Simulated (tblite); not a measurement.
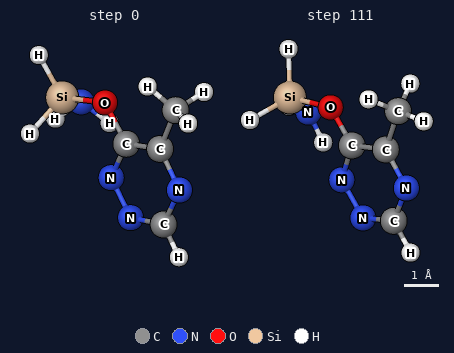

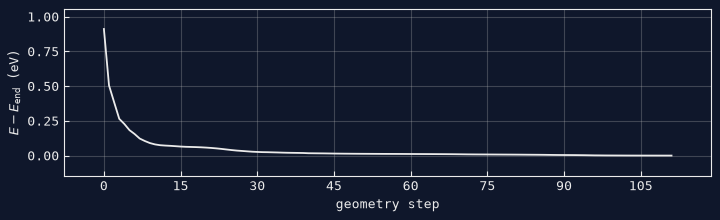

First and last geometry of a relaxation of C4H8N4OSi, with the history of the run. Style: ball-and-stick. Shown from a free direction.

Level of theory: GFN2-xTB geometry optimisation, gas phase in tblite. 

> What do the curves and the structures tell?

It converged. After 111 geometry steps the energy has fallen by 0.912 eV. The largest move after the best rigid fit is that of an H atom, 0.72 Å. Largest moves by element: H 0.72 Å, N 0.35 Å, O 0.16 Å, C 0.15 Å, Si 0.03 Å. Near-neighbour distances that change, for instance: C–O 1.401 → 1.312 Å, N–Si 1.795 → 1.715 Å, O–Si 1.737 → 1.662 Å, C–N 1.366 → 1.314 Å. Bond angles that change, for instance: Si–N–H 105.1° → 119.4°, O–Si–H 108.6° → 98.5°, H–Si–H 106.6° → 114.4°. Among other motions, torsion angles change about C–C by about 30°, O–Si by about 20°.

Cost: the GFN2-xTB geometry optimisation behind this (18 atoms in its input) took 1.2 s of wall time on one thread of Intel Xeon at 2.7 GHz, with a peak memory of 0.18 GiB. The host was shared with other jobs, which can slow a run.
